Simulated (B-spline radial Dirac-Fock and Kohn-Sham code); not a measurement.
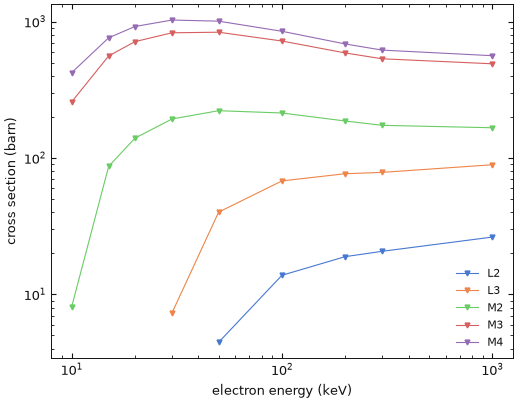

Inner-shell ionisation cross sections by electron impact. The figure is for neutral darmstadtium. The calculation used the relativistic binary-encounter-Bethe model (direct ionisation alone) (a B-spline radial atomic code). The model is low by up to a factor of two for deep shells of heavy atoms.

**What are the binding energy and the largest computed cross section of L2?**

36.06 keV; 26.3 b at 1.0 MeV.

**Which of the subshells shown has the largest cross section?**

M4 (3d3/2): 1030 b near 30 keV.
